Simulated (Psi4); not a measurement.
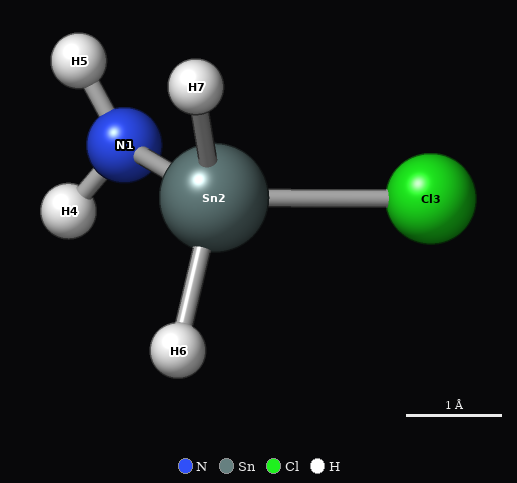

The input geometry (ball-and-stick view, seen at a tilt; atoms are numbered from 1 in the order of the input). Sticks mark near contacts.

# Single-point calculation, with input and output: SnNH$_{4}$Cl (charge +1)

SnNH$_{4}$Cl, charge +1, multiplicity 2, computed with MP3/def2-SVP, UHF (Psi4 1.11).

The run did not end well. The geometry is that of the parent species in another charge or spin state. The geometry comes from this level: PBE0-D4/def2-TZVP.

Input file (calc.py)
```python
import psi4

psi4.set_memory(2200000000)
psi4.set_num_threads(1)
psi4.set_output_file('clh4nsn.out', False)

mol = psi4.geometry("""
1 2
N     -0.972800    -0.020100    -0.835200
Sn     0.562300     0.041400     0.449100
Cl     0.846400    -2.133500     1.251000
H     -1.803500     0.485500    -0.566500
H     -0.756400     0.165200    -1.803000
H      0.172800     0.976800     1.814600
H      2.012400     0.416800    -0.355700
units angstrom
symmetry c1
""")

psi4.set_options({
    'basis': 'def2-SVP',
    'reference': 'uhf',
    'puream': True,
    'e_convergence': 1e-09,
    'd_convergence': 1e-08,
    'scf_type': 'pk',
    'num_frozen_docc': 10,
    'maxiter': 100,
    'mp_type': 'conv',
})

result = psi4.energy('mp3', molecule=mol)
print(f'mp3 energy: {result:.10f} Eh')
```

Launch command:
```bash
python calc.py
```

Output
```
Psi4 1.11 release

   => Loading Basis Set <=

    Name: DEF2-SVP
    Role: ORBITAL
    Keyword: BASIS

    !!!  WARNING: ECP capability is in beta. Please check occupations closely.  !!!

         ---------------------------------------------------------
                                   SCF
                              UHF Reference
                        1 Threads,   2098 MiB Core
         ---------------------------------------------------------

  ==> Geometry <==

    Molecular point group: c1
    Full point group: C1

    Geometry (in Angstrom), charge = 1, multiplicity = 2:

       Center              X                  Y                   Z               Mass
    ------------   -----------------  -----------------  -----------------  -----------------
         N           -1.452940058077     0.372387741616    -1.326688447404    14.003074004430
         SN           0.082159941923     0.433887741616    -0.042388447404   119.902201630000
         CL           0.366259941923    -1.741012258384     0.759511552596    34.968852682000
         H           -2.283640058077     0.877987741616    -1.057988447404     1.007825032230
         H           -1.236540058077     0.557687741616    -2.294488447404     1.007825032230
         H           -0.307340058077     1.369287741616     1.323111552596     1.007825032230
         H            1.532259941923     0.809287741616    -0.847188447404     1.007825032230

  Running in c1 symmetry.

  Rotational constants: A =      0.30623  B =      0.09212  C =      0.07432 [cm^-1]
  Rotational constants: A =   9180.52776  B =   2761.82448  C =   2228.17106 [MHz]
  Nuclear repulsion =  186.923705781262044

  Charge       = 1
  Multiplicity = 2
  Electrons    = 49
  Nalpha       = 25
  Nbeta        = 24

  ==> Algorithm <==

  SCF Algorithm Type is PK.
  DIIS enabled.
  MOM disabled.
  Fractional occupation disabled.
  Guess Type is SAD.
  Energy threshold   = 1.00e-09
  Density threshold  = 1.00e-08
  Integral threshold = 1.00e-12

  ==> Primary Basis <==

  Basis Set: DEF2-SVP
    Blend: DEF2-SVP
    Number of shells: 36
    Number of basis functions: 78
    Number of Cartesian functions: 82
    Spherical Harmonics?: true
    Max angular momentum: 2

  Core potential: DEF2-SVP
    Number of shells: 4
    Number of ECP primitives: 18
    Number of ECP core electrons: 28
    Max angular momentum: 3

  ==> Integral Setup <==

  Using in-core PK algorithm.
   Calculation information:
      Number of atoms:                   7
      Number of AO shells:              36
      Number of primitives:             73
      Number of atomic orbitals:        82
      Number of basis functions:        78

      Integral cutoff                 1.00e-12
      Number of threads:                 1

  Performing in-core PK
  Using 9495642 doubles for integral storage.
  We computed 201377 shell quartets total.
  Whereas there are 222111 unique shell quartets.

  ==> DiskJK: Disk-Based J/K Matrices <==

    J tasked:                  Yes
    K tasked:                  Yes
    wK tasked:                  No
    Memory [MiB]:             1573
    Schwarz Cutoff:          1E-12

  Minimum eigenvalue in the overlap matrix is 2.1015194673E-02.
  Reciprocal condition number of the overlap matrix is 4.5552784424E-03.
    Using symmetric orthogonalization.

  ==> Pre-Iterations <==

  SCF Guess: Superposition of Atomic Densities via on-the-fly atomic UHF (no occupation information).

   -------------------------
    Irrep   Nso     Nmo
   -------------------------
     A         78      78
   -------------------------
    Total      78      78
   -------------------------

  ==> Iterations <==

                        Total Energy        Delta E     RMS |[F,P]|

   @UHF iter SAD:  -727.33305144135409   -7.27333e+02   0.00000e+00
   @UHF iter   1:  -728.90667404272438   -1.57362e+00   6.38636e-03 ADIIS/DIIS
   @UHF iter   2:  -729.00163008692653   -9.49560e-02   4.36808e-03 ADIIS/DIIS
   @UHF iter   3:  -729.05769178767241   -5.60617e-02   7.01010e-04 ADIIS/DIIS
   @UHF iter   4:  -729.06540077777572   -7.70899e-03   4.60300e-04 ADIIS/DIIS
   @UHF iter   5:  -729.07272841527663   -7.32764e-03   4.78851e-04 ADIIS/DIIS
   @UHF iter   6:  -729.07327669877293   -5.48283e-04   4.77415e-04 ADIIS/DIIS
   @UHF iter   7:  -729.07872163662125   -5.44494e-03   4.96615e-04 ADIIS/DIIS
   @UHF iter   8:  -729.07084375062414    7.87789e-03   4.59641e-04 ADIIS/DIIS
   @UHF iter   9:  -729.03294434021268    3.78994e-02   1.72202e-03 ADIIS/DIIS
[... 81 lines of further cycles ...]
   @UHF iter  91:  -729.05353686567707   -1.40706e-03   5.31996e-04 ADIIS/DIIS
   @UHF iter  92:  -729.05249390221968    1.04296e-03   5.40419e-04 ADIIS/DIIS
   @UHF iter  93:  -729.05292907604769   -4.35174e-04   5.30440e-04 ADIIS/DIIS
   @UHF iter  94:  -729.05313221451036   -2.03138e-04   4.91342e-04 ADIIS/DIIS
   @UHF iter  95:  -729.05245099236799    6.81222e-04   5.12985e-04 ADIIS/DIIS
   @UHF iter  96:  -729.05180104251963    6.49950e-04   5.25416e-04 ADIIS/DIIS
   @UHF iter  97:  -729.05081901806966    9.82024e-04   5.54026e-04 ADIIS/DIIS
   @UHF iter  98:  -729.05601042504372   -5.19141e-03   2.71128e-04 ADIIS/DIIS
   @UHF iter  99:  -729.05571053595736    2.99889e-04   2.64422e-04 ADIIS/DIIS
   @UHF iter 100:  -729.05400764154535    1.70289e-03   2.43327e-04 ADIIS/DIIS

PsiException: Could not converge SCF iterations in 100 iterations.

  Failed to converge.
```

Standard output
```
psi4.driver.p4util.exceptions.SCFConvergenceError: Could not converge SCF iterations in 100 iterations.
```

What the run reported

```tsv
quantity	value
outcome	not converged
hardware	1 thread of Intel Xeon (Granite Rapids), 64 GiB of memory available, shared host
wall time	6.3 s
peak memory	0.26 GiB
```

Diagnosis

The run did not converge: “psi4.driver.p4util.exceptions.SCFConvergenceError: Could not converge SCF iterations in 100 iterations.” Its last values are not results.
